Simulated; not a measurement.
# Polarity and tunnelling in Ru/BeO/Pd, part 2 of 7

Both polarities of the barrier in Ru/BeO/Pd, relaxed and compared. The lower electrode is Ru hcp(0001), the upper one Pd fcc(111); the barrier is BeO wurtzite(0001) (whole bilayers). In the first transport cell, after relaxation, the nearest pair of electrode and barrier is Ru–O at 2.15 Å, along the normal, at the lower face and Pd–Be at 2.39 Å, along the normal, at the upper one. All share a net of side 2.71 Å, which strains the lower electrode by -0.4 %, the upper one by -2.7 % and the barrier by +0.0 %, against typed lattice constants near PBE's. The first steps treat the bulk electrodes alone.

PBE DFT, plane waves, PAW files (the session's first sound run).

So far: Set-up; The strained electrode, 2 atoms, electrode Ru hcp(0001).

### 3. Layer spacing of the electrode, 3 atoms, electrode Pd fcc(111)

System of this step: Pd. It takes space group R-3m (No. 166, trigonal). Conventional cell: a = 2.710 Å, b = 2.710 Å, c = 6.955 Å, α = 90.00°, β = 90.00°, γ = 120.00°. Nearest to Pd lie 12 Pd at 2.71 to 2.80 Å.

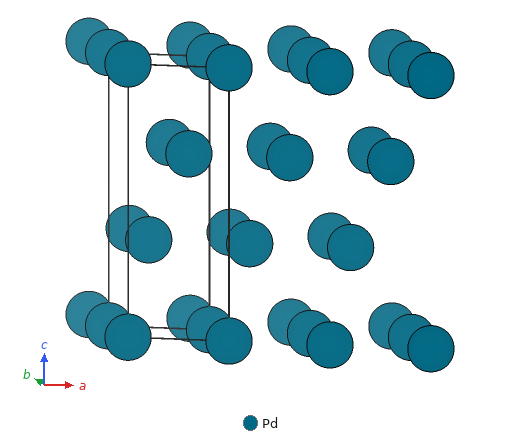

The cell of this step (palladium blue). 3×2×1 cells are drawn. Some periodic images of atoms are drawn too.

The electrode is held to the junction's net and relaxed along the normal; its spacing is used for the ideal lead layers.

input.yaml

```yaml
crystal:
  lattice:
    - [2.71, 0.0, 0.0]
    - [-1.355, 2.3469288443, 0.0]
    - [0.0, 0.0, 6.954594267]
  atoms:
    - { symbol: Pd, position: [0.0, 0.0, 0.0] }
    - { symbol: Pd, position: [0.3333333333, 0.6666666667, 0.3333333333] }
    - { symbol: Pd, position: [0.6666666667, 0.3333333333, 0.6666666667] }
kpoints:
  mp_grid: { grid: [18, 18, 5] }
scf:
  occupations: { method: fermi_dirac, width: 0.1 }
  max_iter: 150
hamiltonian:
  xc: pbe
relax:
  f_tol: 0.01
  max_steps: 40
  cell: { fix: [a, b, angles] }
```

On the command line:

```bash
> dft run input.yaml --threads 4 --pin off --max-ram 12288MiB --backend cpu --events-out ev --progress --plain --runs-dir out
```

Numbers of over 12 decimals in the logs are rounded to 6 here.

The program printed:

```text
[...]
Crystal: 3 atoms, lattice volume = 44.232 Å³
Basis set: ecut = 420 eV, 869 PW (Γ), exchange–correlation on 40×40×96 points (8 copies of the dense FFT grid, shifted against one another)
Bands: 33, of which v1, the nominal top of the filled ones, is band 27 counted from 1 (26 counted from 0)
Symmetry: 36 space group operations
[...]
k-points: 165 of 1620
[...]
SCF iter   1: F=—  HF=-20918.583414 eV  |F-HF|=—  |Δ(HF+E_count)|=         —  Δρ=3.95e-3  dr2=5.02e-3  ethr=1.77e-3  ⟨swp⟩=5.4  Hψ=22181  notcnv=0
[...]
SCF iter   6: F=-20918.583259 eV  HF=-20918.583259 eV  |F-HF|=1.79e-9  |Δ(HF+E_count)|=   4.66e-8  Δρ=4.41e-6  dr2=5.08e-9  ethr=1.85e-10  ⟨swp⟩=3.8  Hψ=15663  notcnv=0
SCF 1 converged in 6 iterations: F = -20918.583259 eV  dr2 = 5.08e-9
[...]
relax step   1: F+E_penalty+E_count = -20918.58325884 eV  Δ(F+E_penalty+E_count) = +0.000e0 eV  max|allowed force component| = 7.157e-27 eV/Å  Δτ_max = 0.0000 Å  P = +7.977 GPa  Ω = 44.232 Å³  fix = [a, b, alpha, beta, gamma]  reactions: a +10.777, b +10.777 GPa  (6 SCF iters, dr2 threshold 1.00e-7 eV, accepted)
Crystal: 3 atoms, lattice volume = 44.739 Å³
Basis set: ecut = 420 eV, 881 PW (Γ), exchange–correlation on 40×40×96 points (8 copies of the dense FFT grid, shifted against one another)
[...]
SCF iter   6: F=-20918.585535 eV  HF=-20918.585535 eV  |F-HF|=4.00e-10  |Δ(HF+E_count)|=   2.61e-8  Δρ=4.55e-6  dr2=7.46e-9  ethr=1.42e-10  ⟨swp⟩=2.0  Hψ=15270  notcnv=0
SCF 2 converged in 6 iterations: F = -20918.585535 eV  dr2 = 7.46e-9
relax step   2: F+E_penalty+E_count = -20918.58553514 eV  Δ(F+E_penalty+E_count) = -2.276e-3 eV  max|allowed force component| = 3.222e-27 eV/Å  Δτ_max = 0.0000 Å  P = +5.928 GPa  Ω = 44.739 Å³  energy of the carried Pulay correction = -2.124e-4 eV  fix = [a, b, alpha, beta, gamma]  reactions: a +9.268, b +9.268 GPa  (6 SCF iters, dr2 threshold 3.00e-7 eV, accepted)
Crystal: 3 atoms, lattice volume = 44.617 Å³
[...]
SCF iter   6: F=-20918.585883 eV  HF=-20918.585883 eV  |F-HF|=3.64e-12  |Δ(HF+E_count)|=   2.30e-9  Δρ=8.83e-7  dr2=2.43e-10  ethr=1.02e-11  ⟨swp⟩=1.0  Hψ=12251  notcnv=0
SCF 3 converged in 6 iterations: F = -20918.585883 eV  dr2 = 2.43e-10
relax step   3: F+E_penalty+E_count = -20918.58588269 eV  Δ(F+E_penalty+E_count) = -3.475e-4 eV  max|allowed force component| = 4.114e-28 eV/Å  Δτ_max = 0.0000 Å  P = +6.402 GPa  Ω = 44.617 Å³  energy of the carried Pulay correction = -1.617e-4 eV  fix = [a, b, alpha, beta, gamma]  reactions: a +9.617, b +9.617 GPa  (6 SCF iters, dr2 threshold 3.00e-7 eV, accepted)
[...]
SCF iter   8: F=-20918.586048 eV  HF=-20918.586048 eV  |F-HF|=3.64e-12  |Δ(HF+E_count)|=  1.09e-11  Δρ=7.65e-10  dr2=1.91e-16  ethr=1.00e-12  ⟨swp⟩=2.0  Hψ=13688  notcnv=0
SCF 4 converged in 8 iterations: F = -20918.586048 eV  dr2 = 1.91e-16
relax step   4: F+E_penalty+E_count = -20918.58604780 eV  Δ(F+E_penalty+E_count) = -1.651e-4 eV  max|allowed force component| = 6.545e-29 eV/Å  Δτ_max = 0.0000 Å  P = +6.395 GPa  Ω = 44.617 Å³  fix = [a, b, alpha, beta, gamma]  reactions: a +9.612, b +9.612 GPa  stress off target by 3.96e-2 GPa on what of the cell is left free  SCF on the basis re-selected at this cell (its energy is not comparable with the rows above)  (8 SCF iters)
[...]
SCF converged after 8 iterations
Free energy (F): -20918.586048 eV
[...]
Internal energy: -20918.406551 eV  (E = F + TS)
E sigma→0 (E₀):  -20918.496300 eV
Entropy (-TS):   -0.179497 eV (-59.832 meV/atom)
Fermi energy:    19.627795 eV
[...]
--- Stress (GPa, compression-positive) ---
        9.612358      -0.000000       0.000000
        0.000000       9.612358      -0.000000
        0.000000      -0.000000      -0.039561
  P = ⅓ Tr σ = 6.3951 GPa (63.951 kbar)
--- Relaxed structure (3 steps of the walk, 3 accepted, 1 SCFs on fresh bases) ---
[...]
cell:  # Å, volume = 44.6174 Å³
    - [2.710000, 0, 0]
    - [-1.355000, 2.346929, 0]
    - [0, 0, 7.015120]
  atoms:
    - { symbol: Pd, position: [0, 0, 0] }
    - { symbol: Pd, position: [0.333333, 0.666667, 0.333333] }
    - { symbol: Pd, position: [0.666667, 0.333333, 0.666667] }
```

Elapsed: 7.6 s, on 4 threads of Arm Neoverse V2, shared host; peak memory 0.46 GiB; 29 s of CPU time.

Step by step:

| step | energy less that of the first step (eV) | largest force component (eV/Å) | pressure (GPa) | volume (Å³) |
| --- | --- | --- | --- | --- |
| 1 | 0.0000 | 0.0000 | 7.98 | 44.23 |
| 2 | -0.0023 | 0.0000 | 5.93 | 44.74 |
| 3 | -0.0026 | 0.0000 | 6.40 | 44.62 |
| 4* | -0.0028 | 0.0000 | 6.40 | 44.62 |

Relaxation steps marked * repeat the geometry before them on a plane-wave basis chosen anew for their cell, so energy and pressure can jump there.

Forces are held to the 36 operations that the run works with; a distortion that breaks them can't arise in this run.

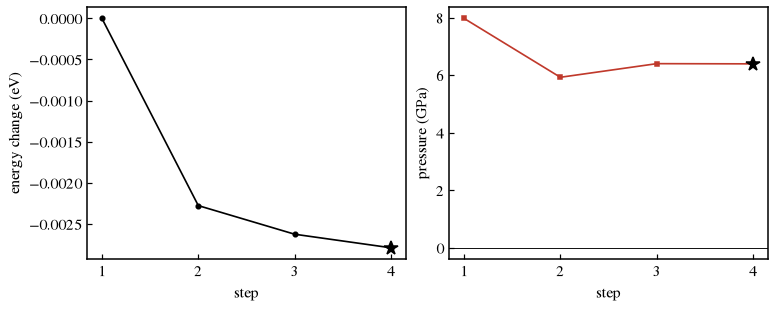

Energy and pressure along the relaxation. Stars mark steps on a basis chosen anew.

| conventional cell, symmetrised | before | after | change |
| --- | --- | --- | --- |
| a (Å) | 2.710 | 2.710 | +0.0 % |
| b (Å) | 2.710 | 2.710 | +0.0 % |
| c (Å) | 6.955 | 7.015 | +0.9 % |
| volume (Å³/atom) | 14.74 | 14.87 | +0.9 % |

Final coordinates:

```xyz
3
Lattice="2.7100 0.0000 0.0000 -1.3550 2.3469 0.0000 0.0000 0.0000 7.0151" Properties=species:S:1:pos:R:3 pbc="T T T"
Pd    0.0000    0.0000    0.0000
Pd    0.0000    1.5646    2.3384
Pd    1.3550    0.7823    4.6767
```

Numbers from this step:

| Property | Result |
| --- | --- |
| free energy | -20918.5860 eV |
| Fermi energy | 19.63 eV |
| pressure | 6.395 GPa |

### 4. Relaxation, polarity O face on the lower electrode

System of this step: Ru/BeO/Pd. The cell holds 16 atoms: 4 Ru, 4 O, 4 Be and 4 Pd. Cell: a = 2.710 Å, b = 2.710 Å, c = 41.117 Å, α = 90.0°, β = 90.0°, γ = 120.0°. Vacuum lies along c.

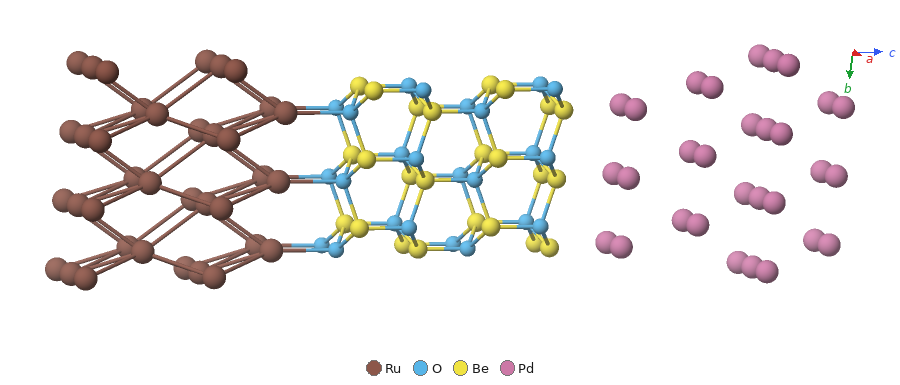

The cell of this step (ruthenium brown, oxygen blue, beryllium yellow, palladium pink). Bonds to atoms that aren't drawn are left out. 2×3×1 cells are drawn. Some periodic images of atoms are drawn too.

The starting distances are typed guesses, too rough for a quantity that is exponential in distance. A short slab in vacuum serves: only the barrier and the layers next to it are taken over, and later cells can add or drop layers in the barrier's middle. The dipole correction removes the field that unlike faces would set up across the vacuum.

input.yaml

```yaml
crystal:
  lattice:
    - [2.71, 0.0, 0.0]
    - [-1.355, 2.3469288443, 0.0]
    - [0.0, 0.0, 41.1173549288]
  atoms:
    - { symbol: Ru, position: [0.0, 0.0, 0.1945650447] }
    - { symbol: Ru, position: [0.33333333, 0.66666667, 0.2468670526] }
    - { symbol: Ru, position: [0.0, 0.0, 0.2991690604] }
    - { symbol: Ru, position: [0.33333333, 0.66666667, 0.3514710683] }
    - { symbol: O, position: [0.33333333, 0.66666667, 0.4042468367] }
    - { symbol: Be, position: [0.66666667, 0.33333333, 0.4174091619] }
    - { symbol: O, position: [0.66666667, 0.33333333, 0.457752224] }
    - { symbol: Be, position: [0.33333333, 0.66666667, 0.4709145492] }
    - { symbol: O, position: [0.33333333, 0.66666667, 0.5112576112] }
    - { symbol: Be, position: [0.66666667, 0.33333333, 0.5244199365] }
    - { symbol: O, position: [0.66666667, 0.33333333, 0.5647629985] }
    - { symbol: Be, position: [0.33333333, 0.66666667, 0.5779253238] }
    - { symbol: Pd, position: [0.33333333, 0.66666667, 0.6362948372] }
    - { symbol: Pd, position: [0.66666667, 0.33333333, 0.6926748766] }
    - { symbol: Pd, position: [0.0, 0.0, 0.7490549159] }
    - { symbol: Pd, position: [0.33333333, 0.66666667, 0.8054349553] }
kpoints:
  mp_grid: { grid: [12, 12, 1] }
scf:
  occupations: { method: fermi_dirac, width: 0.1 }
  max_iter: 150
hamiltonian:
  xc: pbe
efield:
  axis: 3
  dipole_correction: true
relax:
  f_tol: 0.04
  max_steps: 90
output:
  forces: true
```

The program printed:

```text
[...]
Crystal: 16 atoms, lattice volume = 261.514 Å³
Basis set: ecut = 420 eV, 5183 PW (Γ), exchange–correlation on 40×40×576 points (8 copies of the dense FFT grid, shifted against one another)
Bands: 101, of which v1, the nominal top of the filled ones, is band 84 counted from 1 (83 counted from 0)
Symmetry: 6 space group operations
[...]
k-points: 19 of 144 (time reversal used)
[...]
SCF iter   1: F=—  HF=-54056.750015 eV  |F-HF|=—  |Δ(HF+E_count)|=         —  Δρ=4.98e-2  dr2=4.82e2  ethr=1.77e-3  p=-0.029 e·Å  D=-2.00e-2 V/Å  ΔV_dip=0.82 eV  dr2_dipole=5.16e2  V_vac-E_F(+/−)=5.09/4.26 eV  ⟨swp⟩=7.6  Hψ=8469  notcnv=0  defer=36
efield: sawtooth ramp at fractional position 0.9500 (placed from the atoms, in the widest stretch of the axis that holds none; the zero of the levels goes with the place), width 0.1000; the density the first Hamiltonian is built on has a dipole p = -0.029 e·Å; the dipole correction subtracts the counter field D = -2.00e-2 V/Å, which shifts the + side's vacuum level by +0.82 eV against the − side's; the planar-averaged density in the ramp window peaks in size at 1.4e-4 e/Å³
[...]
SCF iter   2: F=—  HF=-54055.843318 eV  |F-HF|=—  |Δ(HF+E_count)|=   9.07e-1  Δρ=1.06e-2  dr2=1.03e0  ethr=1.77e-3  p=-0.017 e·Å  D=-1.19e-2 V/Å  ΔV_dip=0.49 eV  dr2_dipole=5.86e-2  V_vac-E_F(+/−)=5.28/4.79 eV  ⟨swp⟩=2.7  Hψ=2405  notcnv=1  defer=71
[...]
SCF iter   9: F=-54055.833426 eV  HF=-54055.833434 eV  |F-HF|=7.37e-6  |Δ(HF+E_count)|=   2.11e-6  Δρ=3.05e-5  dr2=8.68e-6  ethr=2.38e-8  p=-0.009 e·Å  D=-6.02e-3 V/Å  ΔV_dip=0.25 eV  dr2_dipole=8.79e-7  V_vac-E_F(+/−)=5.26/5.01 eV  ⟨swp⟩=4.2  Hψ=5746  notcnv=0
SCF 1 converged in 9 iterations: F = -54055.833426 eV  dr2 = 8.68e-6
[...]
relax step   1: F+E_penalty+E_count = -54055.83342628 eV  Δ(F+E_penalty+E_count) = +0.000e0 eV  max|allowed force component| = 7.682e-1 eV/Å  Δτ_max = 0.0000 Å  (9 SCF iters, dr2 threshold 4.00e-5 eV, accepted)
[...]
SCF iter   1: F=—  HF=-54056.034217 eV  |F-HF|=—  |Δ(HF+E_count)|=         —  Δρ=1.57e-2  dr2=5.33e0  ethr=3.10e-3  p=-0.009 e·Å  D=-6.02e-3 V/Å  ΔV_dip=0.25 eV  dr2_dipole=4.33e0  V_vac-E_F(+/−)=5.26/5.01 eV  ⟨swp⟩=5.3  Hψ=4728  notcnv=0  defer=56
efield: sawtooth ramp at fractional position 0.9500 (handed on by an earlier solve), width 0.1000; the density the first Hamiltonian is built on has a dipole p = -0.009 e·Å; the dipole correction subtracts the counter field D = -6.02e-3 V/Å, which shifts the + side's vacuum level by +0.25 eV against the − side's; the planar-averaged density in the ramp window peaks in size at 1.1e-5 e/Å³
[...]
SCF iter   2: F=—  HF=-54055.983430 eV  |F-HF|=—  |Δ(HF+E_count)|=   5.08e-2  Δρ=7.46e-3  dr2=4.62e-1  ethr=3.10e-3  p=-0.008 e·Å  D=-5.85e-3 V/Å  ΔV_dip=0.24 eV  dr2_dipole=4.81e-2  V_vac-E_F(+/−)=5.16/4.92 eV  ⟨swp⟩=2.1  Hψ=2400  notcnv=0  defer=64
[...]
SCF iter   8: F=-54055.914608 eV  HF=-54055.914612 eV  |F-HF|=4.70e-6  |Δ(HF+E_count)|=   4.10e-6  Δρ=2.29e-5  dr2=5.89e-6  ethr=2.20e-8  p=-0.011 e·Å  D=-7.82e-3 V/Å  ΔV_dip=0.32 eV  dr2_dipole=2.20e-7  V_vac-E_F(+/−)=5.26/4.94 eV  ⟨swp⟩=4.4  Hψ=6069  notcnv=0
SCF 2 converged in 8 iterations: F = -54055.914608 eV  dr2 = 5.89e-6
relax step   2: F+E_penalty+E_count = -54055.91460756 eV  Δ(F+E_penalty+E_count) = -8.118e-2 eV  max|allowed force component| = 5.369e-1 eV/Å  Δτ_max = 0.1944 Å  (8 SCF iters, dr2 threshold 3.69e-5 eV, accepted)
SCF iter   1: F=—  HF=-54055.938142 eV  |F-HF|=—  |Δ(HF+E_count)|=         —  Δρ=3.58e-3  dr2=8.75e-2  ethr=1.43e-3  p=-0.011 e·Å  D=-7.82e-3 V/Å  ΔV_dip=0.32 eV  dr2_dipole=1.34e-2  V_vac-E_F(+/−)=5.26/4.94 eV  ⟨swp⟩=3.3  Hψ=3217  notcnv=0  defer=70
[...]
SCF iter   6: F=-54055.933607 eV  HF=-54055.933608 eV  |F-HF|=6.46e-7  |Δ(HF+E_count)|=   5.03e-7  Δρ=2.71e-5  dr2=3.88e-6  ethr=1.07e-8  p=-0.011 e·Å  D=-7.46e-3 V/Å  ΔV_dip=0.31 eV  dr2_dipole=1.37e-7  V_vac-E_F(+/−)=5.27/4.96 eV  ⟨swp⟩=4.8  Hψ=6565  notcnv=0
SCF 3 converged in 6 iterations: F = -54055.933607 eV  dr2 = 3.88e-6
relax step   3: F+E_penalty+E_count = -54055.93360732 eV  Δ(F+E_penalty+E_count) = -1.900e-2 eV  max|allowed force component| = 2.103e-1 eV/Å  Δτ_max = 0.0337 Å  (6 SCF iters, dr2 threshold 1.80e-5 eV, accepted)
[...]
relax step   4: F+E_penalty+E_count = -54055.93898874 eV  Δ(F+E_penalty+E_count) = -5.381e-3 eV  max|allowed force component| = 1.201e-1 eV/Å  Δτ_max = 0.0149 Å  (5 SCF iters, dr2 threshold 6.79e-6 eV, accepted)
[...]
relax step   5: F+E_penalty+E_count = -54055.93962833 eV  Δ(F+E_penalty+E_count) = -6.396e-4 eV  max|allowed force component| = 7.162e-2 eV/Å  Δτ_max = 0.0121 Å  (6 SCF iters, dr2 threshold 2.21e-6 eV, accepted)
[...]
relax step   6: F+E_penalty+E_count = -54055.93977761 eV  Δ(F+E_penalty+E_count) = -1.493e-4 eV  max|allowed force component| = 4.400e-2 eV/Å  Δτ_max = 0.0048 Å  (6 SCF iters, dr2 threshold 1.67e-6 eV, accepted)
SCF iter   1: F=—  HF=-54055.939449 eV  |F-HF|=—  |Δ(HF+E_count)|=         —  Δρ=2.52e-4  dr2=4.10e-4  ethr=2.81e-6  p=-0.011 e·Å  D=-7.49e-3 V/Å  ΔV_dip=0.31 eV  dr2_dipole=1.95e-4  V_vac-E_F(+/−)=5.27/4.96 eV  ⟨swp⟩=2.1  Hψ=3298  notcnv=0  defer=67
[...]
SCF iter   6: F=-54055.939883 eV  HF=-54055.939883 eV  |F-HF|=7.28e-12  |Δ(HF+E_count)|=   4.20e-8  Δρ=2.00e-6  dr2=2.00e-8  ethr=5.95e-11  p=-0.011 e·Å  D=-7.50e-3 V/Å  ΔV_dip=0.31 eV  dr2_dipole=6.14e-9  V_vac-E_F(+/−)=5.27/4.96 eV  ⟨swp⟩=5.0  Hψ=7063  notcnv=0
SCF 7 converged in 6 iterations: F = -54055.939883 eV  dr2 = 2.00e-8
relax step   7: F+E_penalty+E_count = -54055.93988347 eV  Δ(F+E_penalty+E_count) = -1.059e-4 eV  max|allowed force component| = 6.414e-3 eV/Å  Δτ_max = 0.0025 Å  (6 SCF iters, accepted)
SCF converged after 6 iterations
Free energy (F): -54055.939883 eV
[...]
Internal energy: -54055.572616 eV  (E = F + TS)
E sigma→0 (E₀):  -54055.756250 eV
Entropy (-TS):   -0.367267 eV (-22.954 meV/atom)
Fermi energy:    9.452306 eV
Dipole field:    D = -0.007596 V/Å  (p = -0.010978 e·Å, saw-weighted, corrected)
Work function:   Φ+ = 5.2686 eV   Φ− = 4.9562 eV
Levels:          The Fermi level and band energies are counted from a zero that moves with the ramp; work functions are not
[...]
--- Forces (eV/Å), atoms counted from 1 ---
  atom   1  Ru     0.00000000    -0.00000000    -0.00061357
  atom   2  Ru     0.00000000    -0.00000000     0.00019368
  atom   3  Ru     0.00000000     0.00000000    -0.00026382
  atom   4  Ru     0.00000000    -0.00000000     0.00209564
  atom   5  O      0.00000000     0.00000000    -0.00641168
  atom   6  Be     0.00000000     0.00000000     0.00299737
  atom   7  O      0.00000000    -0.00000000     0.00125735
  atom   8  Be     0.00000000    -0.00000000    -0.00272325
  atom   9  O      0.00000000     0.00000000     0.00598687
  atom  10  Be     0.00000000     0.00000000     0.00009041
  atom  11  O      0.00000000    -0.00000000    -0.00043874
  atom  12  Be     0.00000000    -0.00000000    -0.00185430
  atom  13  Pd     0.00000000     0.00000000    -0.00017781
  atom  14  Pd    -0.00000000     0.00000000    -0.00022357
  atom  15  Pd     0.00000000    -0.00000000     0.00009980
  atom  16  Pd    -0.00000000    -0.00000000     0.00002907
  max |Σ_I F_I| component: 4.35e-5 eV/Å
--- Relaxed structure (7 steps of the walk, 7 accepted, 0 SCFs on fresh bases) ---
  F+E_penalty+E_count = -54055.93988347 eV   max|allowed force component| = 6.414e-3 eV/Å
  atoms:
    - { symbol: Ru, position: [1.8835806207877103e-17, -4.857225732735059e-17, 0.198303] }
    - { symbol: Ru, position: [0.333333, 0.666667, 0.249039] }
    - { symbol: Ru, position: [1.6436179917675206e-17, -4.857225732735059e-17, 0.301674] }
    - { symbol: Ru, position: [0.333333, 0.666667, 0.351796] }
    - { symbol: O, position: [0.333333, 0.666667, 0.403980] }
    - { symbol: Be, position: [0.666667, 0.333333, 0.415648] }
    - { symbol: O, position: [0.666667, 0.333333, 0.456931] }
    - { symbol: Be, position: [0.333333, 0.666667, 0.469454] }
    - { symbol: O, position: [0.333333, 0.666667, 0.510497] }
    - { symbol: Be, position: [0.666667, 0.333333, 0.523015] }
    - { symbol: O, position: [0.666667, 0.333333, 0.564217] }
    - { symbol: Be, position: [0.333333, 0.666667, 0.576706] }
    - { symbol: Pd, position: [0.333333, 0.666667, 0.634781] }
    - { symbol: Pd, position: [0.666667, 0.333333, 0.692562] }
    - { symbol: Pd, position: [1.2356169059685155e-17, -4.857225732735059e-17, 0.749462] }
    - { symbol: Pd, position: [0.333333, 0.666667, 0.806155] }
```

Elapsed: 62 s, on 4 threads; peak memory 1.1 GiB.

This run has no spin polarisation, although Ru can carry a moment.

[end of part 2 of 7]

[Logs are printed without paths, hosts, clocks, repeated set-up lines and the standing remarks that a program may print on its own settings, such as how far it seeks lower states.]

[Hosts, paths, dates, database ids (printed as entryN), source tags and the programs' standing remarks are cut or masked in the printed files.]
